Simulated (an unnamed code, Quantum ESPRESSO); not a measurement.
**Zr3SiO8 in the doped fluorite structure: trends of the computed U**

Linear response gives U from how a shell's filling answers a small shift of its potential. The runs below do this for Zr3SiO8 in the doped fluorite structure.

Calculated with Quantum ESPRESSO 7.5; functionals named at each step; plane waves, U on orthogonalised atomic orbitals unless named otherwise, collinear spin, no spin–orbit coupling.

### 1. The starting structure

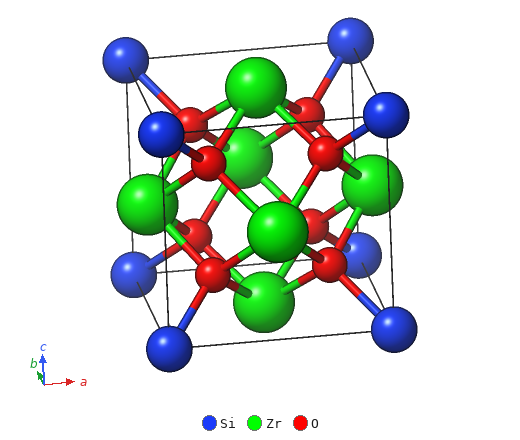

The starting structure, seen slightly off an axis (silicon blue, zirconium green, oxygen red). Some periodic images of atoms are drawn too.

This cell was built for the study (doped fluorite prototype, lattice typed by the model), not taken from an experiment.

The parent cell was relaxed beforehand in the unnamed code under PBEsol, from parallel moments.

### 2. The reference order

The response depends on the magnetic state, so a state is chosen first, with a typed U.

2 starts were run under PBEsol with U = 2.7 eV on Zr d, ortho-atomic projectors, Quantum ESPRESSO with GBRV potentials; the lowest per atom is taken, and its run is shown. Energies are taken at zero occupation width. All starts end non-magnetic.

File pw.in:

```
&control
  calculation = 'scf'
  prefix = 'pw'
  outdir = './tmp/'
  pseudo_dir = './pseudo/'
  verbosity = 'low'
/
&system
  ibrav = 0
  nat = 12
  ntyp = 3
  ecutwfc = 45
  ecutrho = 360
  nbnd = 55
  occupations = 'smearing'
  smearing = 'fd'
  degauss = 0.00367493
  nspin = 2
  starting_magnetization(1) = 0.0833
/
&electrons
  conv_thr = 3.0e-08
  electron_maxstep = 120
  mixing_beta = 0.3
  mixing_mode = 'plain'
/
ATOMIC_SPECIES
  Zr 91.2240 Zr.upf
  Si 28.0850 Si.upf
  O 15.9990 O.upf
CELL_PARAMETERS angstrom
  4.95997096 0.00000000 0.00000000
  0.00000000 4.95997096 0.00000000
  0.00000000 0.00000000 4.95997096
ATOMIC_POSITIONS crystal
  Zr 0.00000000 0.50000000 0.50000000
  Zr 0.50000000 0.00000000 0.50000000
  Zr 0.50000000 0.50000000 0.00000000
  Si 0.00000000 0.00000000 0.00000000
  O 0.24014770 0.24014770 0.24014770
  O 0.75985230 0.75985230 0.24014770
  O 0.75985230 0.24014770 0.75985230
  O 0.24014770 0.75985230 0.75985230
  O 0.24014770 0.24014770 0.75985230
  O 0.75985230 0.75985230 0.75985230
  O 0.24014770 0.75985230 0.24014770
  O 0.75985230 0.24014770 0.24014770
K_POINTS automatic
  4 4 4 0 0 0
HUBBARD {ortho-atomic}
U Zr-4d 2.7
```

Started as:

```bash
$ OMP_NUM_THREADS=1 mpirun -n 16 pw.x -nk 16 -in pw.in > pw.out
```

The program printed:

```text
Program PWSCF v.7.5 starts
[...]
unit-cell volume          =     823.4439 (a.u.)^3
     number of atoms/cell      =           12
[...]
number of electrons       =        88.00
     number of Kohn-Sham states=           55
     kinetic-energy cutoff     =      45.0000  Ry
     charge density cutoff     =     360.0000  Ry
     scf convergence threshold =      3.0E-08
[...]
Exchange-correlation= SLA  PW   PSX  PSC
[...]
Hubbard projectors: ortho-atomic
     Hubbard parameters of DFT+U (Dudarev formulation) in eV:
[...]
atomic species   magnetization
[...]
48 Sym. Ops., with inversion, found
[...]
number of k points=    10  Fermi-Dirac smearing, width (Ry)=  0.0037
[...]
Number of occupied Hubbard levels =    6.0000
     Atomic wfc used for Hubbard projectors are orthogonalized
[...]
iteration #  1     ecut=    45.00 Ry     beta= 0.30
[...]
Number of occupied Hubbard levels =    4.0028
[...]
total energy              =    -565.08244746 Ry
     estimated scf accuracy    <       4.16184196 Ry
     total magnetization       =     0.00 Bohr mag/cell
     absolute magnetization    =     0.63 Bohr mag/cell
     iteration #  2     ecut=    45.00 Ry     beta= 0.30
[...]
total energy              =    -565.61442958 Ry
     estimated scf accuracy    <       0.24443790 Ry
[...]
------ SPIN DOWN ----------
[...]
k = 0.0000 0.0000-0.5000 (  4140 PWs)   bands (ev):
[...]
k = 0.0000 0.2500 0.2500 (  4214 PWs)   bands (ev):
[...]
k = 0.0000 0.2500-0.5000 (  4200 PWs)   bands (ev):
[...]
k = 0.0000-0.5000-0.5000 (  4196 PWs)   bands (ev):
[...]
k = 0.2500 0.2500 0.2500 (  4194 PWs)   bands (ev):
[...]
k = 0.2500 0.2500-0.5000 (  4210 PWs)   bands (ev):
[...]
k = 0.2500-0.5000-0.5000 (  4216 PWs)   bands (ev):
[...]
16.9822  16.9822  17.2946  18.7517  18.8659  18.8659  19.3866
          k =-0.5000-0.5000-0.5000 (  4224 PWs)   bands (ev):
[...]
9.7415   9.7436   9.7436   9.7436  10.0092  10.0092  10.0092  10.1872
    10.1872  10.1872  10.7620  10.7620  16.9392  16.9392  16.9392  16.9400
    16.9400  16.9400  17.0980  19.0165  19.4744  19.4744  19.4745
     the Fermi energy is    12.3641 ev
!    total energy              =    -565.69081938 Ry
     estimated scf accuracy    <       0.00000001 Ry
     smearing contrib. (-TS)   =      -0.00038789 Ry
     internal energy E=F+TS    =    -565.69043149 Ry
     The total energy is F=E-TS. E is the sum of the following terms:
     one-electron contribution =     -81.42504678 Ry
     hartree contribution      =      99.50847938 Ry
     xc contribution           =    -115.84090691 Ry
     ewald contribution        =    -468.40308979 Ry
     Hubbard energy            =       0.47013261 Ry
     total magnetization       =    -0.00 Bohr mag/cell
     absolute magnetization    =     0.00 Bohr mag/cell
     convergence has been achieved in  12 iterations
=------------------------------------------------------------------------------=
   JOB DONE.
=------------------------------------------------------------------------------=
```

The job ended after 25 s (16 MPI ranks of Arm Neoverse V2, shared host; peak memory 2.4 GiB).

```tsv
start	atoms	final state	energy (meV an atom)
parallel +++	12	non-magnetic	0.0
uncompensated ++−	12	non-magnetic	0.0
```

No atom keeps a moment above 0.05 μB.

### 3. Reference state for the response (PBEsol, q = 0 alone, QE, GBRV)

The response needs a tightly converged ground state with the Hubbard machinery on and a vanishing or chosen U.

The potential files are GBRV's for PBEsol; pw.x takes the functional from them. The tables below number the atoms in the order of the source structure, while pw.in lists the atoms with a U first.

pw.in: that of step 2 with these lines changed.

```diff
@@ -13,3 +13,4 @@
   ecutrho = 360
-  nbnd = 55
+  nbnd = 53
+  force_symmorphic = .true.
   occupations = 'smearing'
@@ -17,7 +18,5 @@
   degauss = 0.00367493
-  nspin = 2
-  starting_magnetization(1) = 0.0833
 /
 &electrons
-  conv_thr = 3.0e-08
+  conv_thr = 3.0e-11
   electron_maxstep = 120
@@ -50,2 +49,2 @@
 HUBBARD {ortho-atomic}
-U Zr-4d 2.7
+U Zr-4d 1e-08
```

The program printed:

```text
[banner, memory and clock lines left out]
Program PWSCF v.7.5 starts
[...]
unit-cell volume          =     823.4439 (a.u.)^3
     number of atoms/cell      =           12
[...]
number of electrons       =        88.00
     number of Kohn-Sham states=           53
     kinetic-energy cutoff     =      45.0000  Ry
     charge density cutoff     =     360.0000  Ry
     scf convergence threshold =      3.0E-11
[...]
Exchange-correlation= SLA  PW   PSX  PSC
[...]
Hubbard projectors: ortho-atomic
     Hubbard parameters of DFT+U (Dudarev formulation) in eV:
[...]
48 Sym. Ops., with inversion, found
[...]
number of k points=    10  Fermi-Dirac smearing, width (Ry)=  0.0037
[...]
Number of occupied Hubbard levels =    6.0000
     Atomic wfc used for Hubbard projectors are orthogonalized
[...]
iteration #  1     ecut=    45.00 Ry     beta= 0.30
[...]
Number of occupied Hubbard levels =    4.3546
[...]
total energy              =    -565.59779185 Ry
     estimated scf accuracy    <       3.81242428 Ry
     iteration #  2     ecut=    45.00 Ry     beta= 0.30
[...]
total energy              =    -566.12188221 Ry
     estimated scf accuracy    <       0.18316289 Ry
     iteration #  3     ecut=    45.00 Ry     beta= 0.30
[...]
total energy              =    -566.14833962 Ry
     estimated scf accuracy    <       0.08544294 Ry
[...]
-35.8715 -35.8035 -35.8035 -14.5186 -14.5186 -14.5186 -13.9263 -13.9263
   -13.9263 -13.8363 -13.8363 -13.8363  -7.0658  -4.8878  -4.8878  -4.8878
    -4.6198  -4.6198  -4.6198  -3.5007   3.2870   5.7557   5.7557   6.6657
[...]
k = 0.0000 0.0000 0.2500 (  4196 PWs)   bands (ev):
[...]
k = 0.0000 0.0000-0.5000 (  4140 PWs)   bands (ev):
[...]
k = 0.0000 0.2500 0.2500 (  4214 PWs)   bands (ev):
[...]
k = 0.0000 0.2500-0.5000 (  4200 PWs)   bands (ev):
[...]
k = 0.0000-0.5000-0.5000 (  4196 PWs)   bands (ev):
[...]
k = 0.2500 0.2500 0.2500 (  4194 PWs)   bands (ev):
[...]
k = 0.2500 0.2500-0.5000 (  4210 PWs)   bands (ev):
[...]
k = 0.2500-0.5000-0.5000 (  4216 PWs)   bands (ev):
[...]
16.2733  16.5974  16.6186  18.5724  18.5724
          k =-0.5000-0.5000-0.5000 (  4224 PWs)   bands (ev):
[...]
9.6113   9.6113   9.6113   9.6242   9.8781   9.8781   9.8781  10.0408
    10.0408  10.0408  10.6294  10.6294  16.1591  16.1591  16.1591  16.2063
    16.2063  16.2063  16.8910  18.7257  19.1549
     the Fermi energy is    12.1794 ev
!    total energy              =    -566.17222746 Ry
     estimated scf accuracy    <          5.5E-12 Ry
     smearing contrib. (-TS)   =      -0.00038019 Ry
     internal energy E=F+TS    =    -566.17184727 Ry
     The total energy is F=E-TS. E is the sum of the following terms:
     one-electron contribution =     -81.37976080 Ry
     hartree contribution      =      99.38229318 Ry
     xc contribution           =    -115.77128987 Ry
     ewald contribution        =    -468.40308979 Ry
     Hubbard energy            =       0.00000000 Ry
     convergence has been achieved in  14 iterations
```

Elapsed: 15 s, on 16 MPI ranks; peak memory 1.9 GiB.

Read from the output:

```
final state : non-magnetic
```

### 4. PBEsol, q = 0 alone, QE, GBRV

The cheapest recipe shifts the site in the one cell. hp.x does this by perturbation theory on a saved ground state with a vanishing U.

File hp.in:

```
&inputhp
  prefix = 'pw'
  outdir = './tmp/'
  nq1 = 1, nq2 = 1, nq3 = 1
  conv_thr_chi = 1.0e-06
  iverbosity = 2
/
```

Started as:

```bash
$ OMP_NUM_THREADS=1 mpirun -n 16 hp.x -nk 16 -in hp.in > hp.out
```

The program printed:

```text
[banner, memory and clock lines left out]
Program HP v.7.5 starts
[...]
Calculation of Hubbard parameters using the HP code based on DFPT
[...]
Exchange-correlation= PBESOL
[...]
unit-cell volume          =      823.4439 (a.u.)^3
     number of atoms/cell      =            12
[...]
Input Hubbard parameters (in eV):
[...]
The grid of q-points ( 1, 1, 1)  (  1 q-points ) :
[...]
Calculation for q #   1 = (   0.0000000   0.0000000   0.0000000 )
[...]
unit-cell volume          =     823.4439 (a.u.)^3
     number of atoms/cell      =           12
[...]
number of electrons       =        88.00
     number of Kohn-Sham states=           53
     kinetic-energy cutoff     =      45.0000  Ry
     charge density cutoff     =     360.0000  Ry
     Exchange-correlation= PBESOL
[...]
Hubbard projectors: ortho-atomic
     Hubbard parameters of DFT+U (Dudarev formulation) in eV:
[...]
16 Sym. Ops., with inversion, found
[...]
number of k points=    18  Fermi-Dirac smearing, width (Ry)=  0.0037
[...]
Number of occupied Hubbard levels =    6.5153
     Atomic wfc used for Hubbard projectors are orthogonalized
[...]
G cutoff =  801.1222  (  95049 G-vectors)     FFT grid: ( 60, 60, 60)
     G cutoff =  400.5611  (  33401 G-vectors)  smooth grid: ( 45, 45, 45)
[...]
Atomic wfc used for the projector on the Hubbard manifold are orthogonalized
[...]
atom #  1   q point #   1   iter #   1
[...]
chi:   1  -0.2976247886
      chi:   2   0.0077598253
      chi:   3   0.0077598253
[...]
atom #  1   q point #   1   iter #   2
[...]
chi:   1  -0.1672579177   residue:    0.1303668709
      chi:   2   0.0092730709   residue:    0.0015132456
      chi:   3   0.0092730709   residue:    0.0015132456
[...]
atom #  1   q point #   1   iter #   3
[...]
chi:   1  -0.1654219359   residue:    0.0018359818
      chi:   2   0.0044897423   residue:    0.0047833286
      chi:   3   0.0044897423   residue:    0.0047833286
[...]
atom #  1   q point #   1   iter #   4
[...]
atom #  1   q point #   1   iter #   5
[...]
atom #  1   q point #   1   iter #   6
[...]
atom #  1   q point #   1   iter #   7
[...]
atom #  1   q point #   1   iter #   8
[...]
atom #  1   q point #   1   iter #   9
[...]
chi:   1  -0.1612327671   residue:    0.0000008601
      chi:   2   0.0042000004   residue:    0.0000009073
      chi:   3   0.0042000004   residue:    0.0000009073
[...]
CONVERGENCE HAS BEEN REACHED
[...]
q #   1 =  0.000000000   0.000000000   0.000000000
     Post-processing calculation of Hubbard parameters ...
[...]
```

Run time: 83 s. Hardware: 16 MPI ranks; peak memory 2.7 GiB; 18 min of CPU time.

The response of each shell:

```tsv
site	electrons	χ₀ (1/eV)	χ (1/eV)	U (eV)
Zr (site 1 of hp.x)	2.172	-0.2976	-0.1612	2.85
Zr (site 2 of hp.x)	2.172	-0.2976	-0.1612	2.85
Zr (site 3 of hp.x)	2.172	-0.2976	-0.1612	2.85
```

For Zr the on-site elements alone give 1/χ₀ − 1/χ = 2.84 eV, and the program reports 2.85 eV from the full matrices.

Hubbard_parameters.dat:

```text
=-------------------------------------------------------------------------------=

                                 Hubbard U parameters:

       site n.  type  label  spin  new_type  new_label  manifold  Hubbard U (eV)
         1        1   Zr       1      1         Zr         4d       2.8462
         2        1   Zr       1      1         Zr         4d       2.8462
         3        1   Zr       1      1         Zr         4d       2.8462

  =-------------------------------------------------------------------------------=

          chi0 matrix :
   -0.297625    0.007760    0.007760

    0.007760   -0.297625    0.007760

    0.007760    0.007760   -0.297625

          chi matrix :
   -0.161233    0.004200    0.004200

    0.004200   -0.161233    0.004200

    0.004200    0.004200   -0.161233

        chi0^{-1} matrix :
   -3.364632   -0.090073   -0.090073

   -0.090073   -3.364632   -0.090073

   -0.090073   -0.090073   -3.364632

        chi^{-1} matrix :
   -6.210868   -0.166116   -0.166116

   -0.166116   -6.210868   -0.166116

   -0.166116   -0.166116   -6.210868

         Hubbard matrix :
    2.846236    0.076043    0.076043

    0.076043    2.846236    0.076043

    0.076043    0.076043    2.846236
```

U on Zr is 2.85 eV. All images of the site are shifted together here, so the value is not converged.

Spin is switched off in this run, so a non-magnetic state is imposed, not found.

### 5. SCF at the computed U (PBEsol+U (2.85 eV, computed), QE, GBRV)

A last run at the computed value shows what it does to the state.

pw.in: that of step 3 with these lines changed.

```diff
@@ -14,3 +14,2 @@
   nbnd = 53
-  force_symmorphic = .true.
   occupations = 'smearing'
@@ -20,3 +19,3 @@
 &electrons
-  conv_thr = 3.0e-11
+  conv_thr = 3.0e-08
   electron_maxstep = 120
@@ -49,2 +48,2 @@
 HUBBARD {ortho-atomic}
-U Zr-4d 1e-08
+U Zr-4d 2.85
```

Started as:

```bash
$ OMP_NUM_THREADS=1 mpirun -n 16 pw.x -nk 16 -in pw.in > pw.out
```

The program printed:

```text
[banner, memory and clock lines left out]
Program PWSCF v.7.5 starts
[...]
unit-cell volume          =     823.4439 (a.u.)^3
     number of atoms/cell      =           12
[...]
number of electrons       =        88.00
     number of Kohn-Sham states=           53
     kinetic-energy cutoff     =      45.0000  Ry
     charge density cutoff     =     360.0000  Ry
     scf convergence threshold =      3.0E-08
[...]
estimated scf accuracy    <          6.4E-09 Ry
     smearing contrib. (-TS)   =      -0.00038783 Ry
     internal energy E=F+TS    =    -565.66435437 Ry
     The total energy is F=E-TS. E is the sum of the following terms:
     one-electron contribution =     -81.42771286 Ry
     hartree contribution      =      99.51655493 Ry
     xc contribution           =    -115.84499541 Ry
     ewald contribution        =    -468.40308979 Ry
     Hubbard energy            =       0.49488875 Ry
     convergence has been achieved in  13 iterations
[key lines of the parts left out:]
!    total energy              =    -565.66474220 Ry
the Fermi energy is    12.3764 ev
```

Run time: 14 s. Hardware: 16 MPI ranks; peak memory 1.9 GiB; 3 min of CPU time.

Read from the output:

| Item | Value |
| --- | --- |
| final state | non-magnetic |

### 6. Reference state for the response (PBEsol, q-mesh 2×2×2, with V, QE, GBRV)

The response needs a tightly converged ground state with the Hubbard machinery on and a vanishing or chosen U.

pw.in: that of step 5 with these lines changed.

```diff
@@ -14,2 +14,3 @@
   nbnd = 53
+  force_symmorphic = .true.
   occupations = 'smearing'
@@ -19,3 +20,3 @@
 &electrons
-  conv_thr = 3.0e-08
+  conv_thr = 3.0e-11
   electron_maxstep = 120
@@ -26,4 +27,4 @@
   Zr 91.2240 Zr.upf
+  O 15.9990 O.upf
   Si 28.0850 Si.upf
-  O 15.9990 O.upf
 CELL_PARAMETERS angstrom
@@ -36,3 +37,2 @@
   Zr 0.50000000 0.50000000 0.00000000
-  Si 0.00000000 0.00000000 0.00000000
   O 0.24014770 0.24014770 0.24014770
@@ -45,2 +45,3 @@
   O 0.75985230 0.24014770 0.24014770
+  Si 0.00000000 0.00000000 0.00000000
 K_POINTS automatic
@@ -48,2 +49,12 @@
 HUBBARD {ortho-atomic}
-U Zr-4d 2.85
+V Zr-4d Zr-4d 1 1 1e-08
+V Zr-4d Zr-4d 2 2 1e-08
+V Zr-4d Zr-4d 3 3 1e-08
+V O-2p O-2p 4 4 1e-08
+V O-2p O-2p 5 5 1e-08
+V O-2p O-2p 6 6 1e-08
+V O-2p O-2p 7 7 1e-08
+V O-2p O-2p 8 8 1e-08
+V O-2p O-2p 9 9 1e-08
+V O-2p O-2p 10 10 1e-08
+V O-2p O-2p 11 11 1e-08
```

The program printed:

```text
[banner, memory and clock lines left out]
Program PWSCF v.7.5 starts
[...]
unit-cell volume          =     823.4439 (a.u.)^3
     number of atoms/cell      =           12
[...]
number of electrons       =        88.00
     number of Kohn-Sham states=           53
     kinetic-energy cutoff     =      45.0000  Ry
     charge density cutoff     =     360.0000  Ry
     scf convergence threshold =      3.0E-11
[...]
estimated scf accuracy    <          1.3E-11 Ry
     smearing contrib. (-TS)   =      -0.00038019 Ry
     internal energy E=F+TS    =    -566.17184727 Ry
     The total energy is F=E-TS. E is the sum of the following terms:
     one-electron contribution =     -81.37975551 Ry
     hartree contribution      =      99.38228556 Ry
     xc contribution           =    -115.77128754 Ry
     ewald contribution        =    -468.40308979 Ry
     Hubbard energy            =       0.00000000 Ry
     convergence has been achieved in  15 iterations
[key lines of the parts left out:]
!    total energy              =    -566.17222746 Ry
the Fermi energy is    12.1794 ev
```

Wall time 17 s (16 MPI ranks); peak memory 1.9 GiB.

Numbers from this step:

```yaml
final_state: non-magnetic
```

(Part 1 of 3 ends here.)

[Logs and program files are shortened in this print: banners, set-up blocks, solver, clock and traceback lines can be left out without a mark of their own.]

[Logs are printed without paths, hosts, clocks, repeated set-up lines and the standing remarks that a program may print on its own settings, such as how far it seeks lower states.]

[Hosts, paths, dates, database ids (printed as entryN), source tags and the programs' standing remarks are cut or masked in the printed files.]

[Where a cell is said to come from a database of computed structures, the database is the Materials Project.]
